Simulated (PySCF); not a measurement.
## C$_{3}$H$_{7}$B: NMR shielding calculation

System: C$_{3}$H$_{7}$B, SMILES BC1CC1.
Method: GIAO PBE0/pcSseg-1 NMR shielding, non-relativistic, gas phase (PySCF 2.14.0).

The geometry comes from this level: GFN2-xTB. It belongs to a series of runs on one base structure; here: PBE0/pcSseg-1; guess huckel. Figures and captions count atoms from 1; the log counts them from 0 in places.

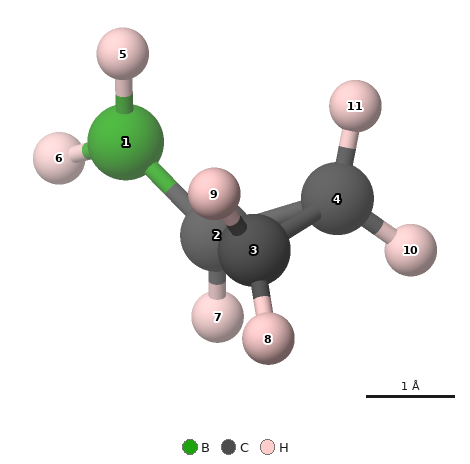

**Figure 1.** The input geometry (ball-and-stick view, seen at a tilt; atoms are numbered from 1 in the order of the input). Bond lengths as drawn: B–C 1.54 Å, B–H 1.17 Å, C–C 1.48 to 1.52 Å and C–H 1.08 to 1.09 Å.

## Summary

```csv
quantity,value
outcome,converged
total energy,−143.124124 hartree
HOMO,−8.39 eV
LUMO,−1.13 eV
dipole moment,1.13 D
"isotropic shielding, B",14.7 ppm
"isotropic shielding, C",168.2 to 173.4 ppm
"isotropic shielding, H",23.9 to 30.7 ppm
hardware,"1 CPU thread, shared host"
wall time,5.2 s
peak memory,0.48 GiB
```

## Remarks

Settings chosen away from the usual ones: PBE0/pcSseg-1; guess huckel.

## Input
```
{"job": {"kind": "nmr", "xc": "PBE0", "basis": "pcSseg-1", "pop": false, "scf": {"guess": "huckel"}}, "charge": 0, "multiplicity": 1}
B      1.621155     0.170069     0.191009
C      0.210403     0.428809    -0.357032
C     -1.000921     0.265862     0.554692
C     -0.770458    -0.727876    -0.513618
H      1.787317    -0.657676     1.001745
H      2.533153     0.793425    -0.193977
H      0.080158     1.203248    -1.106409
H     -1.800072     0.983277     0.441286
H     -0.820166    -0.027473     1.577460
H     -1.405888    -0.716091    -1.386847
H     -0.429257    -1.712904    -0.234275
```

The first line tells a small driver script what to run in PySCF; the rest is the geometry in Å.

Launch command:
```bash
OMP_NUM_THREADS=1 python <driver script> task.json out
```

## Log
```
final grid: 82440 points
cycle   1  E = -142.0555022731  dE = -8.924e-01  |g| = 2.039e+00  |ddm| = 3.485e+00
cycle   2  E = -140.8703378582  dE =  1.185e+00  |g| = 2.712e+00  |ddm| = 4.521e+00
cycle   3  E = -143.0828134272  dE = -2.212e+00  |g| = 3.722e-01  |ddm| = 3.956e+00
cycle   4  E = -143.1178104851  dE = -3.500e-02  |g| = 1.509e-01  |ddm| = 5.087e-01
cycle   5  E = -143.1239483851  dE = -6.138e-03  |g| = 2.590e-02  |ddm| = 1.419e-01
cycle   6  E = -143.1240853210  dE = -1.369e-04  |g| = 1.181e-02  |ddm| = 3.388e-02
cycle   7  E = -143.1241239117  dE = -3.859e-05  |g| = 1.223e-03  |ddm| = 1.235e-02
cycle   8  E = -143.1241243157  dE = -4.040e-07  |g| = 2.682e-04  |ddm| = 2.090e-03
cycle   9  E = -143.1241243367  dE = -2.102e-08  |g| = 4.339e-05  |ddm| = 4.657e-04
cycle  10  E = -143.1241243373  dE = -5.779e-10  |g| = 7.445e-06  |ddm| = 5.172e-05
converged SCF energy = -143.1241243373

GIAO shielding tensors (ppm)
atom      isotropic    diamagn.    paramagn.     s11        s22        s33       span
  0 B       14.681     192.266    -177.584    -64.743    -15.032    123.819    188.562
  1 C      168.207     253.019     -84.812    106.069    185.163    213.388    107.319
  2 C      173.363     251.139     -77.775    147.023    176.339    196.728     49.705
  3 C      173.422     251.141     -77.718    147.241    176.351    196.676     49.435
  4 H       24.907      30.313      -5.406     16.487     28.352     29.883     13.396
  5 H       23.922      29.624      -5.702     17.376     27.065     27.325      9.949
  6 H       30.421      31.901      -1.480     24.477     27.523     39.265     14.787
  7 H       30.489      30.392       0.097     25.020     26.774     39.674     14.654
  8 H       30.690      31.060      -0.370     24.850     27.228     39.991     15.141
  9 H       30.485      30.384       0.101     25.016     26.767     39.673     14.656
 10 H       30.688      31.052      -0.364     24.852     27.222     39.991     15.140
```

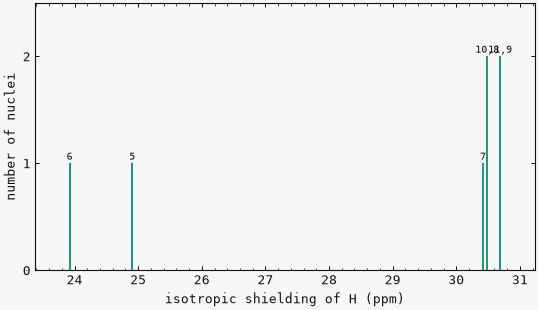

**Figure 2.** Isotropic shieldings of the hydrogen nuclei in this fixed geometry, labelled by atom number; shielding grows to the right, so chemical shift grows to the left. The least shielded is H6 (23.9 ppm), the most shielded H9 (30.7 ppm).

Hardware used: one thread of Arm Neoverse V1. The machine was shared with other jobs.
